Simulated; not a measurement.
## Single-point calculation of CsH

The run: single-point calculation of CsH (F-43m, 2 atoms in the cell). Method and program: DFT, PBEsol, plane waves, PAW, no spin polarisation.

The structure was built on a prototype by a generator. The geometry comes from this level: r2SCAN. It belongs to a series of runs on one base structure; here: basis.ecutwfc = 200. Figures and captions count atoms from 1; the log counts them from 0 in places.

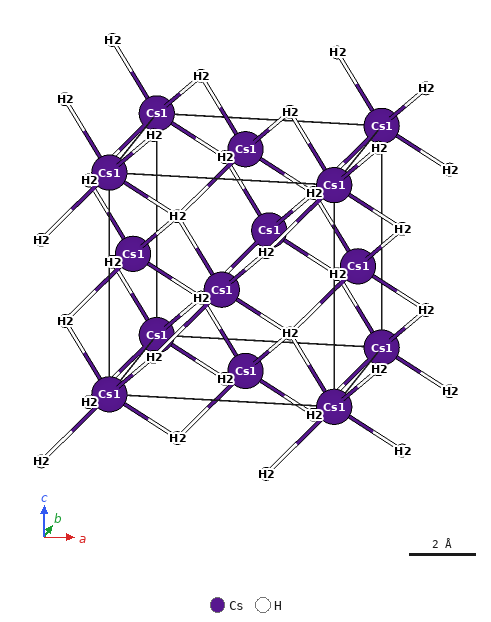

The structure (ball-and-stick view of the cell 4 times as large as that of the calculation, set on its symmetry axes, seen slightly off an axis; neighbours outside the cell are drawn fainter; atoms are numbered from 1 in the order of the input). An atom can appear more than once, as a periodic image.

**The input**
```yaml
crystal:
  lattice:
    - [0.0, 3.4951746506, 3.4951746506]
    - [3.4951746506, 0.0, 3.4951746506]
    - [3.4951746506, 3.4951746506, 0.0]
  atoms:
    - { symbol: Cs, position: [0.0, 0.0, 0.0] }
    - { symbol: H, position: [0.25, 0.25, 0.25] }
kpoints:
  mp_grid: { grid: [4, 4, 4] }
hamiltonian:
  xc: pbesol
scf:
  occupations: { method: fixed }
  n_extra_bands: 4
output:
  forces: true
  stress: true
  eigenvalues: true
basis:
  ecutwfc: 200
```

Hardware: 4 threads of Arm Neoverse V1, 112 GiB of memory available, shared host.

Command:
```bash
dft run input.yaml --threads 4 --pin off --max-ram 3686MiB --backend cpu --events-out ev --progress --plain --runs-dir out
```

**Log**
```
Warning: basis.ecutwfc = 200 eV is below the records' recommended 420 eV, and the density's cutoff is lower with it unless basis.ecutrho_ratio is high enough to keep the records' density cutoff: compare with a run at a higher cutoff
scf.n_extra_bands = 4 over 5 filled bands (N_el = 10.0): the run solves 9 bands
Engine: dft, aarch64-unknown-linux-gnu
Pseudopotentials: kind: paw
Pseudopotential: Cs, paw, valence charge 9, recommended cutoff 420 eV (normal), Cs.paw
Pseudopotential: H, paw, valence charge 1, recommended cutoff 420 eV (normal), H.paw
Functional definition: PBEsol
  exchange = pbesol_x
  correlation = pbesol_c
Crystal: 2 atoms, lattice volume = 85.396 Å³
Basis set: ecut = 200 eV, 537 PW (Γ), exchange–correlation on 48×48×48 points (8 copies of the dense FFT grid, shifted against one another)
Bands: 9, of which v1, the nominal top of the filled ones, is band 5 counted from 1 (4 counted from 0)
Symmetry: 24 space group operations
Space group: F-43m (ITA 216), of the structure as read, at distance tolerance 4.4e-5 Å
k-points: 8 of 64 (time reversal used)
Non-local potential: Cs, projectors of the file, l = 0: 3, l = 1: 2, l = 2: 2, l = 3: 2
Non-local potential: H, projectors of the file, l = 0: 2, l = 1: 1
PAW form: soft (Blöchl's): semilocal exchange-correlation on the pseudo side does not see the compensation charge
PAW frozen core: Cs, regenerated for the run's functional, and the local potential with it (the file was generated under x = pbe(κ = 0.804, μ = 0.2195149727645171), c = pbe(β = 0.06672455060314922))
PAW one-centre angular grid: Cs, 194 points (default); XC on 64 Gauss nodes
PAW one-centre angular grid: H, 110 points (default); XC on 64 Gauss nodes
Initial density: superposition of atomic densities (neutral atoms: chi_scale 0, normalization atom), corrected by the library's trained network
Initial wavefunctions: pseudopotential atomic-orbital guess
Functional: x = pbesol(κ = 0.804, μ = 0.12345679012345678), c = pbesol(β = 0.046)
SCF iter   1: F=—  HF=-5601.344529 eV  |F-HF|=—  |Δ(HF+E_count)|=         —  Δρ=7.44e-3  dr2=2.26e-2  ethr=1.77e-3  ⟨swp⟩=4.4  Hψ=454  notcnv=0  defer=12
preconditioner: auto → none  [insulator: Δε(μ)=2.589 eV  Ē_g=10.989 eV  n_scr=14 (ndim 8)  ℏωp=11.4 eV  f_vac=0.160  ε∞_Penn≈2.1]
SCF iter   2: F=—  HF=-5601.343475 eV  |F-HF|=—  |Δ(HF+E_count)|=   1.05e-3  Δρ=2.86e-3  dr2=1.39e-3  ethr=2.26e-4  ⟨swp⟩=2.0  Hψ=159  notcnv=0  defer=12
SCF iter   3: F=—  HF=-5601.345272 eV  |F-HF|=—  |Δ(HF+E_count)|=   1.80e-3  Δρ=1.02e-3  dr2=1.84e-4  ethr=1.39e-5  ⟨swp⟩=2.0  Hψ=96  notcnv=0  defer=12
SCF iter   4: F=—  HF=-5601.345613 eV  |F-HF|=—  |Δ(HF+E_count)|=   3.41e-4  Δρ=3.66e-5  dr2=4.47e-7  ethr=1.84e-6  ⟨swp⟩=2.2  Hψ=109  notcnv=0  defer=12
SCF iter   5: F=—  HF=-5601.345600 eV  |F-HF|=—  |Δ(HF+E_count)|=   1.31e-5  Δρ=5.31e-6  dr2=2.35e-8  ethr=4.47e-9  ⟨swp⟩=2.1  Hψ=110  notcnv=0
SCF iter   6: F=-5601.345600 eV  HF=-5601.345600 eV  |F-HF|=3.20e-10  |Δ(HF+E_count)|=   5.64e-8  Δρ=7.95e-7  dr2=8.80e-10  ethr=2.35e-10  ⟨swp⟩=4.1  Hψ=385  notcnv=0
SCF 1 converged in 6 iterations: F = -5601.345600 eV  dr2 = 8.80e-10
  greatest PAW one-centre occupation: 0.938 electrons in one spin orbital (limit 2), on the Cs atom at site 0 (counted from 0), in its partial waves of l = 0
SCF converged after 6 iterations
Free energy (F): -5601.345600 eV
Harris-Foulkes:  -5601.345600 eV  (|F-HF|=3.20e-10)
Internal energy: -5601.345600 eV  (E = F + TS)
E sigma→0 (E₀):  -5601.345600 eV
Fermi energy:    1.406720 eV
--- Per-component energies (eV) ---
  E_band       = -76.813832
  E_kinetic    = 154.526775
  E_local      = -337.914451  (includes V_loc(G=0)·N_el)
  E_nonlocal   = 32.385967
  E_hartree    = 116.874413
  E_xc         = -181.229248
  E_vxc        = -137.190404  (∫ρ·V_xc dr)
  E_paw        = -4984.046968  (= ΣΔE_a)
  E_vpaw       = -22.376663  (= ΣTr[D̂ρ^β])
  E_aug_tail   = 0.005858  (compensation charges beyond the density's cutoff)
  E_ewald      = -402.092106
  E_core_change = 0.144160  (= ΣΔE_core)
  E_smearing   = -0.000000  (= −TS)
  E_closure    = -0.000000  (closes the sum)
  Σ components = -5601.345600   (vs F -5601.345600, Δ=0.00e0)
--- Forces (eV/Å), atoms counted from 1 ---
  atom   1  Cs    -0.00000000     0.00000000     0.00000000
  atom   2  H     -0.00000000     0.00000000     0.00000000
  max |Σ_I F_I| component: 1.12e-16 eV/Å
--- Stress (GPa, compression-positive) ---
       -0.311609       0.000000      -0.000000
        0.000000      -0.311609       0.000000
       -0.000000       0.000000      -0.311609
  P = ⅓ Tr σ = -0.3116 GPa (-3.116 kbar)
--- Band table (eV; the first three rows and the last of 8) ---
  k-point 0: bands = ["-19.7967", "-6.4244", "-6.4244", "-6.4244", "0.2868", "5.5831", "6.3835", "6.3835", "6.3835"]
  k-point 1: bands = ["-19.7852", "-6.6357", "-6.4496", "-6.4496", "0.7489", "4.7023", "6.5566", "6.5566", "7.7833"]
  k-point 2: bands = ["-19.7771", "-6.8285", "-6.4759", "-6.4759", "1.0876", "4.9601", "6.3278", "6.3278", "7.6453"]
  k-point 7: bands = ["-19.7551", "-6.7162", "-6.6573", "-6.5598", "1.4067", "4.8281", "5.6123", "6.4472", "9.0698"]
```

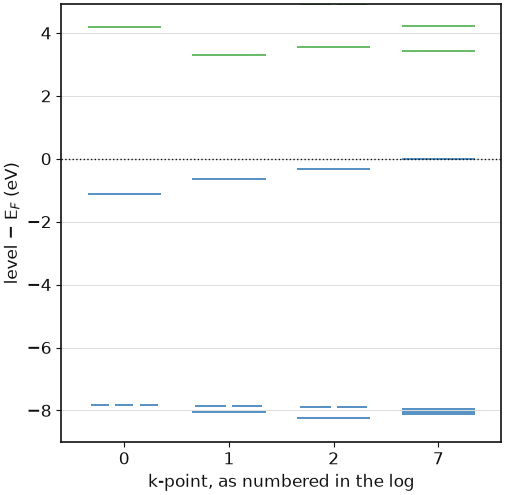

Kohn–Sham levels near the Fermi level (dotted) at the few k-points that the log prints; levels within 0.02 eV of each other stand side by side. Among these points the highest filled and lowest empty levels are 3.30 eV apart; the gap on the full mesh, 2.75 eV, has an edge at a point that isn't printed.

**Summary**

```tsv
quantity	value
outcome	converged
space group (tolerance 0.01 Å)	F-43m (216)
electrons treated	10
free energy	−5601.3456 eV
Fermi energy	1.407 eV
gap on the k-point mesh	2.75 eV
pressure	−0.31 GPa
largest force (length of the vector)	under 0.001 eV/Å
peak memory	0.26 GiB
```

**Notes**

Settings chosen away from the usual ones: basis.ecutwfc = 200. The program warns: the cutoff is below the recommended one.

Time and hardware: the run behind this (2 atoms in its input) took 0.36 s (wall time) on 4 threads of Arm Neoverse V1. The machine was shared with other jobs. The program was a development build.
